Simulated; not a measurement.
# 8 H2O + 1 Ag + 1 F in a periodic box: molecular dynamics

Purpose: to see how the packed molecules move, order and perhaps react. The start is relaxed first. Runs: 300 steps of 0.75 fs under a Langevin thermostat at 500 K; 400 steps of 0.5 fs under a Langevin thermostat at 500 K. The molecules were packed at random to 1.584 g/cm³.

Method: DFT PBE, plane waves, PAW, scalar-relativistic, no spin polarisation.

**1. Starting point**

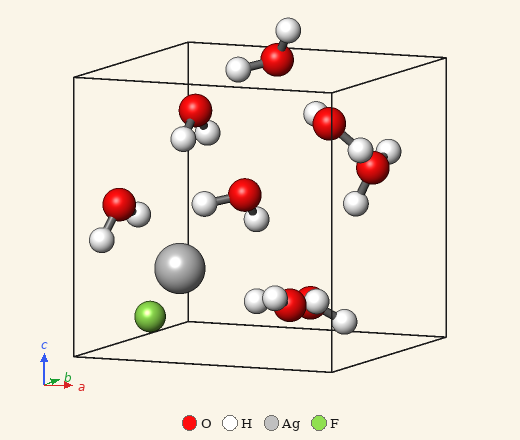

Start, viewed slightly off an axis; oxygen red, hydrogen white, silver light grey, fluorine green. Each atom of the cell is drawn once.

Structure file:

```xyz
26
Lattice="6.5731 0.0000 0.0000 0.0000 6.5731 0.0000 0.0000 0.0000 6.5731" Properties=species:S:1:pos:R:3 pbc="T T T"
O     5.8061    3.6683    4.1693
H     5.7896    4.6016    4.4278
H     5.3772    3.6581    3.3009
O     1.7305    2.6589    5.4137
H     1.7095    3.4030    4.7941
H     1.7681    1.8784    4.8415
O     2.7350    5.0874    6.3554
H     3.1887    4.7030    7.1199
H     2.0226    4.4593    6.1655
O     0.8456    0.2715    3.4525
H     0.9299    1.1728    3.1083
H     0.6377   -0.2598    2.6698
O     4.4627    3.1104    0.9857
H     4.9743    2.3042    1.1481
H     5.0752    3.6830    0.5009
O     4.0918    0.1690    3.8720
H     4.0791    0.8757    3.2097
H     3.2933   -0.3450    3.6815
O     5.8383    1.0893    5.5295
H     5.1877    1.7992    5.6337
H     6.4755    1.4469    4.8938
O     5.3043    6.6005    1.3639
H     4.3609    6.8195    1.3784
H     5.3343    5.6747    1.6469
Ag    1.0041    3.3998    1.5636
F     1.5501    0.4599    0.8346
```

**2. Relaxing the start**

File input.yaml:

```yaml
crystal:
  lattice:
    - [6.573138, 0.0, 0.0]
    - [0.0, 6.573138, 0.0]
    - [0.0, 0.0, 6.573138]
  atoms:
    - { symbol: O, position: [0.8833035, 0.5580766, 0.6342973] }
    - { symbol: H, position: [0.8808012, 0.7000614, 0.6736249] }
    - { symbol: H, position: [0.8180598, 0.5565247, 0.5021858] }
    - { symbol: O, position: [0.2632681, 0.4045074, 0.8236149] }
    - { symbol: H, position: [0.2600761, 0.5177115, 0.7293427] }
    - { symbol: H, position: [0.2689845, 0.2857647, 0.7365511] }
    - { symbol: O, position: [0.4160878, 0.773975, 0.9668713] }
    - { symbol: H, position: [0.4851179, 0.7154948, 1.0831792] }
    - { symbol: H, position: [0.3077088, 0.6784128, 0.9379843] }
    - { symbol: O, position: [0.1286401, 0.041297, 0.5252489] }
    - { symbol: H, position: [0.1414705, 0.1784295, 0.4728783] }
    - { symbol: H, position: [0.0970124, -0.0395243, 0.4061683] }
    - { symbol: O, position: [0.6789232, 0.4732049, 0.1499554] }
    - { symbol: H, position: [0.7567559, 0.3505504, 0.1746649] }
    - { symbol: H, position: [0.7721192, 0.5603115, 0.0762022] }
    - { symbol: O, position: [0.6225029, 0.0257149, 0.5890639] }
    - { symbol: H, position: [0.6205726, 0.1332198, 0.4883088] }
    - { symbol: H, position: [0.5010229, -0.0524863, 0.5600845] }
    - { symbol: O, position: [0.8881997, 0.1657139, 0.8412261] }
    - { symbol: H, position: [0.7892303, 0.2737241, 0.8570834] }
    - { symbol: H, position: [0.985152, 0.2201179, 0.7445149] }
    - { symbol: O, position: [0.8069595, 1.0041628, 0.2074955] }
    - { symbol: H, position: [0.6634403, 1.0374796, 0.2096999] }
    - { symbol: H, position: [0.8115229, 0.863313, 0.2505433] }
    - { symbol: Ag, position: [0.1527632, 0.5172288, 0.2378793] }
    - { symbol: F, position: [0.2358284, 0.0699729, 0.126974] }
basis:
  ecutwfc: 420.0
kpoints:
  mp_grid: { grid: [1, 1, 1] }
hamiltonian:
  xc: pbe
scf:
  occupations: { method: fermi_dirac, width: 0.05 }
  lower_state_search: "off"
relax:
  f_tol: 0.3
  max_steps: 15
  adjacent_minimum: "off"
output:
  write_density: true
  write_potential: true
  elf: true
  volumetric_format: npy
```

Started as:

```bash
dft run input.yaml --threads 1 --pin off --max-ram 3072MiB --backend cpu --events-out ev --progress --plain --runs-dir out
```

Standard output, cut to the lines that bear on the results:

```text
Warning: RAYON_NUM_THREADS=1 ignored (pool sized by the plan → 1); use --threads N
[...]
Pseudopotentials: kind: paw
Pseudopotential: O, paw, valence charge 6, recommended cutoff 420 eV (normal), O.paw
Pseudopotential: H, paw, valence charge 1, recommended cutoff 420 eV (normal), H.paw
Pseudopotential: Ag, paw, valence charge 19, recommended cutoff 420 eV (normal), Ag.paw
Pseudopotential: F, paw, valence charge 7, recommended cutoff 420 eV (normal), F.paw
Functional definition: PBE
[...]
Crystal: 26 atoms, lattice volume = 284.000 Å³
Basis set: ecut = 420 eV, 5497 PW (Γ), exchange–correlation on 90×90×90 points (8 copies of the dense FFT grid, shifted against one another)
[...]
Space group: P1 (ITA 1), of the structure as read, at distance tolerance 6.6e-5 Å
k-points: 1
[...]
SCF iter   1: F=—  HF=-13187.908172 eV  |F-HF|=—  |Δ(HF+E_count)|=         —  Δρ=8.41e-3  dr2=1.42e-1  ethr=1.77e-3  ⟨swp⟩=6.0  Hψ=325  notcnv=0  defer=10
[...]
relax step   1: F+E_penalty+E_count = -13187.86679623 eV  Δ(F+E_penalty+E_count) = +0.000e0 eV  max|allowed force component| = 1.069e0 eV/Å  Δτ_max = 0.0000 Å  (7 SCF iters, dr2 threshold 1.00e-4 eV, accepted)
[...]
relax step   7: F+E_penalty+E_count = -13192.81870832 eV  Δ(F+E_penalty+E_count) = -6.682e-1 eV  max|allowed force component| = 2.277e0 eV/Å  Δτ_max = 0.1966 Å  (7 SCF iters, dr2 threshold 1.00e-4 eV, accepted)
[...]
relax step   8: F+E_penalty+E_count = -13193.29899858 eV  Δ(F+E_penalty+E_count) = -4.803e-1 eV  max|allowed force component| = 1.342e0 eV/Å  Δτ_max = 0.1962 Å  (7 SCF iters, dr2 threshold 1.00e-4 eV, accepted)
```

**3. The log goes on: start relaxed**

The log, continued:

```text
preconditioner: auto → Resta (q_TF=auto, 2.253 Å⁻¹)  ε∞=2.5  [insulator: Δε(μ)=3.104 eV  Ē_g=16.264 eV  σ=0.050 eV  W_gap=1.00  n_scr=56 (ndim 8)  ℏωp=20.0 eV  f_vac=0.276  D(μ)=0.00/eV (n_scr^D=0)  ε∞_Penn≈2.5]
relax step   9: F+E_penalty+E_count = -13193.69498740 eV  Δ(F+E_penalty+E_count) = -3.960e-1 eV  max|allowed force component| = 1.585e0 eV/Å  Δτ_max = 0.2000 Å  (7 SCF iters, dr2 threshold 1.00e-4 eV, accepted)
preconditioner: auto → Resta (q_TF=auto, 2.253 Å⁻¹)  ε∞=2.5  [insulator: Δε(μ)=3.237 eV  Ē_g=16.361 eV  σ=0.050 eV  W_gap=1.00  n_scr=56 (ndim 8)  ℏωp=20.0 eV  f_vac=0.279  D(μ)=0.00/eV (n_scr^D=0)  ε∞_Penn≈2.5]
relax step  10: F+E_penalty+E_count = -13194.07637125 eV  Δ(F+E_penalty+E_count) = -3.814e-1 eV  max|allowed force component| = 1.602e0 eV/Å  Δτ_max = 0.1946 Å  (7 SCF iters, dr2 threshold 1.00e-4 eV, accepted)
preconditioner: auto → Resta (q_TF=auto, 2.253 Å⁻¹)  ε∞=2.5  [insulator: Δε(μ)=3.404 eV  Ē_g=16.440 eV  σ=0.050 eV  W_gap=1.00  n_scr=56 (ndim 8)  ℏωp=20.0 eV  f_vac=0.286  D(μ)=0.00/eV (n_scr^D=0)  ε∞_Penn≈2.5]
relax step  11: F+E_penalty+E_count = -13194.38826614 eV  Δ(F+E_penalty+E_count) = -3.119e-1 eV  max|allowed force component| = 1.230e0 eV/Å  Δτ_max = 0.2000 Å  (7 SCF iters, dr2 threshold 1.00e-4 eV, accepted)
preconditioner: auto → Resta (q_TF=auto, 2.253 Å⁻¹)  ε∞=2.5  [insulator: Δε(μ)=3.509 eV  Ē_g=16.492 eV  σ=0.050 eV  W_gap=1.00  n_scr=56 (ndim 8)  ℏωp=20.0 eV  f_vac=0.289  D(μ)=0.00/eV (n_scr^D=0)  ε∞_Penn≈2.5]
relax step  12: F+E_penalty+E_count = -13194.66681786 eV  Δ(F+E_penalty+E_count) = -2.786e-1 eV  max|allowed force component| = 1.040e0 eV/Å  Δτ_max = 0.1947 Å  (7 SCF iters, dr2 threshold 1.00e-4 eV, accepted)
preconditioner: auto → Resta (q_TF=auto, 2.253 Å⁻¹)  ε∞=2.5  [insulator: Δε(μ)=3.542 eV  Ē_g=16.523 eV  σ=0.050 eV  W_gap=1.00  n_scr=56 (ndim 8)  ℏωp=20.0 eV  f_vac=0.290  D(μ)=0.00/eV (n_scr^D=0)  ε∞_Penn≈2.5]
relax step  13: F+E_penalty+E_count = -13194.82258317 eV  Δ(F+E_penalty+E_count) = -1.558e-1 eV  max|allowed force component| = 9.542e-1 eV/Å  Δτ_max = 0.1924 Å  (7 SCF iters, dr2 threshold 1.00e-4 eV, accepted)
preconditioner: auto → Resta (q_TF=auto, 2.253 Å⁻¹)  ε∞=2.4  [insulator: Δε(μ)=3.482 eV  Ē_g=16.603 eV  σ=0.050 eV  W_gap=1.00  n_scr=56 (ndim 8)  ℏωp=20.0 eV  f_vac=0.292  D(μ)=0.00/eV (n_scr^D=0)  ε∞_Penn≈2.4]
relax step  14: F+E_penalty+E_count = -13194.94327849 eV  Δ(F+E_penalty+E_count) = -1.207e-1 eV  max|allowed force component| = 1.793e-1 eV/Å  Δτ_max = 0.2000 Å  (7 SCF iters, dr2 threshold 1.00e-4 eV, accepted)
preconditioner: auto → Resta (q_TF=auto, 2.253 Å⁻¹)  ε∞=2.4  [insulator: Δε(μ)=3.482 eV  Ē_g=16.585 eV  σ=0.050 eV  W_gap=1.00  n_scr=56 (ndim 8)  ℏωp=20.0 eV  f_vac=0.289  D(μ)=0.00/eV (n_scr^D=0)  ε∞_Penn≈2.4]
relax step  15: F+E_penalty+E_count = -13194.94327897 eV  Δ(F+E_penalty+E_count) = -4.820e-7 eV  max|allowed force component| = 1.791e-1 eV/Å  Δτ_max = 0.0000 Å  (4 SCF iters, accepted)
NSCF: frozen V_eff on 1 k-points
the band table was solved once a step of the walk had ended and its energy, with any forces and stress, was formed, with the checks that follow a solve (408 applications of the Hamiltonian). They found nothing against the state; the energy, forces and stress were not computed again (output.eigenvalues in the input reference)
WARN: The input density's exchange-correlation potential varies sharply where the density is thin. Do not read a vacuum level from v_tot or v_xc, or from such a field of the output density. On a cell that repeats whose density bears no net charge and no dipole along the vacuum's axis use v_es (v_loc + v_h of the components); under efield.dipole_correction with no amplitude use v_es + v_field, which holds any external_charges[].barrier, or the levels of the report's work_function block, which leave it out; under a non-zero efield.amplitude the vacuum is tilted and has no level; on a cell that repeats and bears such a dipole with no correction it is tilted too, and efield.dipole_correction with no amplitude gives each side of its ramp a level where efield: is served; in a cell that repeats whose density bears a net charge (total_charge, or a fill off its count) it is curved and has none; of a slab under crystal.periodic whose density bears no net charge use v_es, which has a level on each side, short of where the two are joined; of another it falls or rises all the way out and has none; of a slab beside external_charges read slab_vacuum_level instead, which it has where they leave it neutral. The grid or the basis barely resolves most such structure, and the values can differ between equally converged runs; as a rule a tighter scf.convergence.dr2_threshold does not remove it. Where the density itself ripples (under the LDA too) a higher basis.ecutwfc lessens it. The files hold the spikes' plane waves up to the density's cutoff. Files: v_tot and the like, and their columns of v_z.tsv (output.write_potential); v_xc and the like, and their columns of v_comp_z.tsv (output.write_potential_components); where files of the output density stand in their place, no point of their own thin density is over the threshold below, and this is of outcome.potential() and, of a run that writes arrays (npy), the arrays of these names. Measured: with its Gaussian average of σ = 0.25 Å subtracted twice, the exchange-correlation potential is over 0.1 eV at 248 of the grid points where the equally averaged density (valence and model cores) is under 1e-3 e/Å³, and 1.64 eV at the most among them, at an averaged density of 7.1e-4 e/Å³. See output.write_potential in the manual, Limitations
Free energy (F): -13194.943279 eV
Harris-Foulkes:  -13194.943279 eV  (|F-HF|=7.54e-9)
Internal energy: -13194.943279 eV  (E = F + TS)
E sigma→0 (E₀):  -13194.943279 eV
Fermi energy:    0.468260 eV
--- Per-component energies (eV) ---
  E_band       = -1159.181313
  E_kinetic    = 2353.422902
  E_local      = -10075.396262  (includes V_loc(G=0)·N_el)
  E_nonlocal   = 568.701782
  E_hartree    = 4020.104712
  E_xc         = -989.557300
  E_vxc        = -1263.225364  (∫ρ·V_xc dr)
  E_paw        = -5382.634036  (= ΣΔE_a)
  E_vpaw       = -782.895772  (= ΣTr[D̂ρ^β])
  E_aug_tail   = 0.003341  (compensation charges beyond the density's cutoff)
  E_ewald      = -3689.588418
  E_smearing   = -0.000000  (= −TS)
  E_closure    = -0.000000  (closes the sum)
  Σ components = -13194.943279   (vs F -13194.943279, Δ=0.00e0)
[...]
--- Forces (eV/Å), atoms counted from 1 ---
  atom   1  O     -0.17911540    -0.13051862    -0.10270940
  atom   2  H      0.10654891    -0.02711335    -0.01964846
  atom   3  H      0.10629330     0.11242619     0.13828680
  atom   4  O     -0.16147528    -0.00870526     0.00676723
  atom   5  H      0.17780841    -0.04529982     0.00387639
  atom   6  H      0.01224114     0.04948852    -0.03365170
  atom   7  O      0.09232485     0.10989304    -0.10311401
  atom   8  H     -0.01236881    -0.03399112     0.00758188
  atom   9  H     -0.00418662     0.01570061     0.01044466
  atom  10  O     -0.01455167    -0.01545489    -0.14897278
  atom  11  H     -0.02837506    -0.01756320     0.16311404
  atom  12  H      0.04573563     0.04885188     0.02770854
  atom  13  O      0.02206396    -0.12532998    -0.04813873
  atom  14  H     -0.00874725     0.04967224     0.00441689
  atom  15  H     -0.01913169     0.02169558    -0.00177737
  atom  16  O      0.03392080    -0.01921010     0.01144050
  atom  17  H     -0.01079987     0.00064472    -0.01119041
  atom  18  H     -0.05345117    -0.00463325     0.01304809
  atom  19  O     -0.04996711    -0.03243640     0.05456326
  atom  20  H      0.03163648     0.03511904     0.00892140
  atom  21  H      0.00580895     0.02469763    -0.00301430
  atom  22  O      0.01316094    -0.17533304     0.00641132
  atom  23  H     -0.00021745     0.12531781     0.06013430
  atom  24  H     -0.05001143     0.17769906    -0.06790278
  atom  25  Ag     0.00328984    -0.16817955     0.06577536
  atom  26  F     -0.05845731     0.03255673    -0.04238770
  max |Σ_I F_I| component: 2.29e-5 eV/Å
--- Band table (eV) ---
  k-point 0: bands = ["-90.0669", "-53.6333", "-53.5713", "-53.5635", "-21.7003", "-21.0326", "-20.8456", "-20.5321", "-20.3009", "-20.2181", "-19.9882", "-19.5956", "-19.4085", "-8.7521", "-8.6037", "-8.5185", "-8.2514", "-7.9292", "-7.6519", "-7.4739", "-7.3898", "-5.9835", "-5.7001", "-5.3216", "-4.9625", "-4.8995", "-4.7421", "-4.5033", "-4.3193", "-3.8892", "-3.5656", "-3.2361", "-3.0370", "-2.8916", "-2.7483", "-2.6937", "-2.6552", "-2.3897", "-2.3085", "-2.2330", "-2.1093", "-1.8323", "-1.7515", "-1.5175", "-1.2730", "2.2091", "4.9348", "5.6771", "5.8857", "6.1132", "6.7674", "7.0480", "7.7442", "8.0925", "8.3211", "8.4466", "8.6254", "8.9606", "9.0868", "9.1475", "9.2819", "9.4497", "9.6674", "10.1521", "10.4022", "10.5408", "10.7775", "10.9666", "11.3183", "11.4349", "11.6388"]
--- Relaxed structure (15 steps of the walk, 15 accepted, 0 SCFs on fresh bases) ---
  F+E_penalty+E_count = -13194.94327897 eV   max|allowed force component| = 1.791e-1 eV/Å
  atoms:
    - { symbol: O, position: [0.9038163765141594, 0.707391754891403, 0.5249890681575423] }
    - { symbol: H, position: [0.772074739291072, 0.7475734338718043, 0.5851606170268143] }
    - { symbol: H, position: [0.8715806132184593, 0.6232680759469807, 0.4050997293882843] }
    - { symbol: O, position: [0.27098172109367563, 0.5180612945466614, 0.701283852239055] }
    - { symbol: H, position: [0.1304177626194279, 0.5592521419107921, 0.6675078037982581] }
    - { symbol: H, position: [0.2648864701198152, 0.37054661471962963, 0.7115607549557343] }
    - { symbol: O, position: [0.4606245177352344, 0.6997806555014828, 1.0525378962436456] }
    - { symbol: H, position: [0.5939050647383567, 0.6288905833995881, 1.0722260172053106] }
    - { symbol: H, position: [0.42353643517107903, 0.675426227916748, 0.9090390208635785] }
    - { symbol: O, position: [0.1614211949865878, 0.03880425566461109, 0.6066924687811387] }
    - { symbol: H, position: [0.19212609794104377, 0.08870263991791409, 0.46261666131140244] }
    - { symbol: H, position: [0.07935395584819382, -0.08369663477805253, 0.5800455873670071] }
    - { symbol: O, position: [0.7976267430146721, 0.4693075097505391, 0.1517660213998238] }
    - { symbol: H, position: [0.7472879853972416, 0.3442626611684108, 0.2187736688492881] }
    - { symbol: H, position: [0.8450144423101615, 0.4076335279999024, 0.02001813198938544] }
    - { symbol: O, position: [0.5787613630679408, -0.03943318814161427, 0.6633386967737187] }
    - { symbol: H, position: [0.6073908658194173, 0.013383016592253062, 0.525231530993465] }
    - { symbol: H, position: [0.4287647200402693, -0.03153303143366649, 0.6692174700955462] }
    - { symbol: O, position: [0.859608285564653, 0.2582016359980861, 0.8046228030245948] }
    - { symbol: H, position: [0.7432726650163257, 0.16654712995499846, 0.7807823643660233] }
    - { symbol: H, position: [0.9752583233424597, 0.18331441688152683, 0.7431924594442375] }
    - { symbol: O, position: [0.671198822054408, 1.0731318313721505, 0.27195077774634896] }
    - { symbol: H, position: [0.5479074647640921, 1.0239890133302423, 0.20332925700457063] }
    - { symbol: H, position: [0.7763805362985685, 0.9725409457137874, 0.24412009824146888] }
    - { symbol: Ag, position: [0.2858437846327907, 0.45091414140620084, 0.17944177372257217] }
    - { symbol: F, position: [0.24648274939989426, 0.14669864589761938, 0.25109856901118605] }
```

Run time: 41 s. Hardware: 1 thread of Arm Neoverse V1, shared host; peak memory 0.4 GiB.

Step by step:

| step | energy from step 1 (eV/cell) | largest force component (eV/Å) |
| --- | --- | --- |
| 1 | 0.0000 | 1.0692 |
| 2 | -1.2136 | 1.5838 |
| 3 | -2.3266 | 1.6658 |
| 4 | -2.9511 | 1.0869 |
| 5 | -3.6399 | 1.9523 |
| 6 | -4.2837 | 2.3580 |
| 7 | -4.9519 | 2.2767 |
| 8 | -5.4322 | 1.3419 |
| 9 | -5.8282 | 1.5845 |
| 10 | -6.2096 | 1.6018 |
| 11 | -6.5215 | 1.2304 |
| 12 | -6.8000 | 1.0396 |
| 13 | -6.9558 | 0.9542 |
| 14 | -7.0765 | 0.1793 |
| 15 | -7.0765 | 0.1791 |

Step 1 is the start. Step 15 solves the same geometry again.

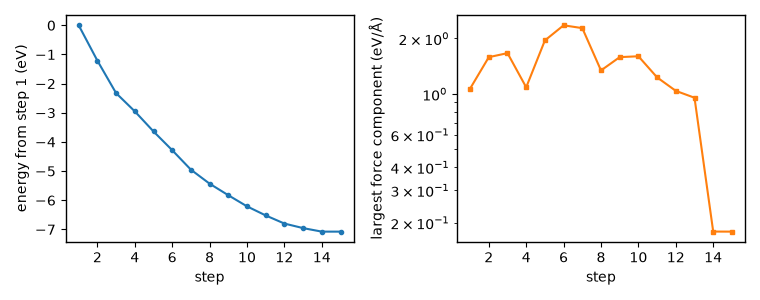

How energy and force went from step to step.

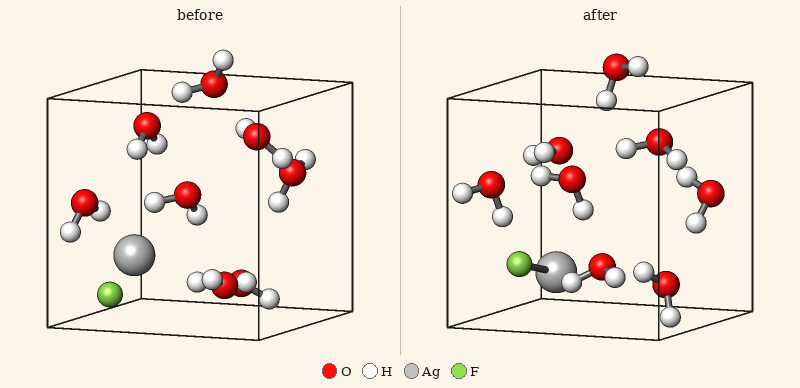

Before and after, at one scale. Each atom of the cell is drawn once.

Largest move: O1, 1.22 Å.

**4. Run 1**

300 steps of 0.75 fs under a Langevin thermostat at 500 K, from the relaxed start.

File input.yaml:

```yaml
crystal:
  lattice:
    - [6.573138, 0.0, 0.0]
    - [0.0, 6.573138, 0.0]
    - [0.0, 0.0, 6.573138]
  atoms:
    - { symbol: O, position: [0.90381638, 0.70739175, 0.52498907] }
    - { symbol: H, position: [0.77207474, 0.74757343, 0.58516062] }
    - { symbol: H, position: [0.87158061, 0.62326808, 0.40509973] }
    - { symbol: O, position: [0.27098172, 0.51806129, 0.70128385] }
    - { symbol: H, position: [0.13041776, 0.55925214, 0.6675078] }
    - { symbol: H, position: [0.26488647, 0.37054661, 0.71156075] }
    - { symbol: O, position: [0.46062452, 0.69978066, 1.0525379] }
    - { symbol: H, position: [0.59390506, 0.62889058, 1.07222602] }
    - { symbol: H, position: [0.42353644, 0.67542623, 0.90903902] }
    - { symbol: O, position: [0.16142119, 0.03880426, 0.60669247] }
    - { symbol: H, position: [0.1921261, 0.08870264, 0.46261666] }
    - { symbol: H, position: [0.07935396, -0.08369663, 0.58004559] }
    - { symbol: O, position: [0.79762674, 0.46930751, 0.15176602] }
    - { symbol: H, position: [0.74728799, 0.34426266, 0.21877367] }
    - { symbol: H, position: [0.84501444, 0.40763353, 0.02001813] }
    - { symbol: O, position: [0.57876136, -0.03943319, 0.6633387] }
    - { symbol: H, position: [0.60739087, 0.01338302, 0.52523153] }
    - { symbol: H, position: [0.42876472, -0.03153303, 0.66921747] }
    - { symbol: O, position: [0.85960829, 0.25820164, 0.8046228] }
    - { symbol: H, position: [0.74327267, 0.16654713, 0.78078236] }
    - { symbol: H, position: [0.97525832, 0.18331442, 0.74319246] }
    - { symbol: O, position: [0.67119882, 1.07313183, 0.27195078] }
    - { symbol: H, position: [0.54790746, 1.02398901, 0.20332926] }
    - { symbol: H, position: [0.77638054, 0.97254095, 0.2441201] }
    - { symbol: Ag, position: [0.28584378, 0.45091414, 0.17944177] }
    - { symbol: F, position: [0.24648275, 0.14669865, 0.25109857] }
basis:
  ecutwfc: 420.0
kpoints:
  mp_grid: { grid: [1, 1, 1] }
hamiltonian:
  xc: pbe
scf:
  occupations: { method: fermi_dirac, width: 0.05 }
  lower_state_search: "off"
md:
  timestep: 0.75
  n_steps: 300
  ensemble: nvt_langevin
  temperature: 500.0
  initial_velocities: maxwell_boltzmann
  seed: 194699
  friction: 0.02
```

Started as:

```bash
dft run input.yaml --threads 1 --pin off --max-ram 3072MiB --backend cpu --events-out ev --progress --plain --runs-dir out
```

Standard output, cut to the lines that bear on the results:

```text
Warning: md: disabling space-group detection — thermal motion breaks the input geometry's symmetry, so no spatial operation reduces the k-mesh or symmetrises the density; time reversal is kept, so that k and −k are solved as one point where they differ and the mesh holds both, and exact [...]
Warning: RAYON_NUM_THREADS=1 ignored (pool sized by the plan → 1); use --threads N
[...]
Pseudopotentials: kind: paw
Pseudopotential: O, paw, valence charge 6, recommended cutoff 420 eV (normal), O.paw
Pseudopotential: H, paw, valence charge 1, recommended cutoff 420 eV (normal), H.paw
[...]
md step     3: t =     2.25 fs  T =   355.5 K  F+E_penalty+E_count = -13194.40664119 eV  E_kin = 1.194597 eV  (8 SCF iters)
[...]
md step     6: t =     4.50 fs  T =   397.5 K  F+E_penalty+E_count = -13194.34449168 eV  E_kin = 1.335823 eV  (7 SCF iters)
[...]
md step     9: t =     6.75 fs  T =   356.7 K  F+E_penalty+E_count = -13194.07630125 eV  E_kin = 1.198667 eV  (7 SCF iters)
[...]
md step    12: t =     9.00 fs  T =   413.3 K  F+E_penalty+E_count = -13194.05804324 eV  E_kin = 1.389117 eV  (7 SCF iters)
md step    13: t =     9.75 fs  T =   413.1 K  F+E_penalty+E_count = -13194.01902880 eV  E_kin = 1.388375 eV  (7 SCF iters)
```

**5. The output, continued: dynamics from the start**

Output, continued, cut to the lines that bear on the results:

```text
md step    14: t =    10.50 fs  T =   403.4 K  F+E_penalty+E_count = -13193.94223802 eV  E_kin = 1.355749 eV  (7 SCF iters)
[...]
md step    30: t =    22.50 fs  T =   380.1 K  F+E_penalty+E_count = -13193.69148280 eV  E_kin = 1.277457 eV  (8 SCF iters)
[...]
md step    46: t =    34.50 fs  T =   408.3 K  F+E_penalty+E_count = -13193.96686161 eV  E_kin = 1.372209 eV  (7 SCF iters)
[...]
  atom   3  H      0.13924024    -0.15630089    -0.96023877
  atom   4  O     -2.28913902     0.04004874    -1.57445552
  atom   5  H      0.10015933    -0.14895078     0.10827386
  atom   6  H      2.28451259     0.45507787     1.63271544
  atom   7  O     -0.21440523    -0.17711240    -0.97827912
  atom   8  H     -0.41870464     1.10651638    -0.24610846
[...]
--- MD trajectory: 300 steps, t = 0.0 → 225.0 fs ---
  final state: T = 573.3 K   F+E_penalty+E_count = -13193.45951761 eV   E_kin = 1.926814 eV
```

Wall time 8.5 min (1 thread of Arm Neoverse V1, shared host); peak memory 0.41 GiB.

(Continued in part 2 of 3.)
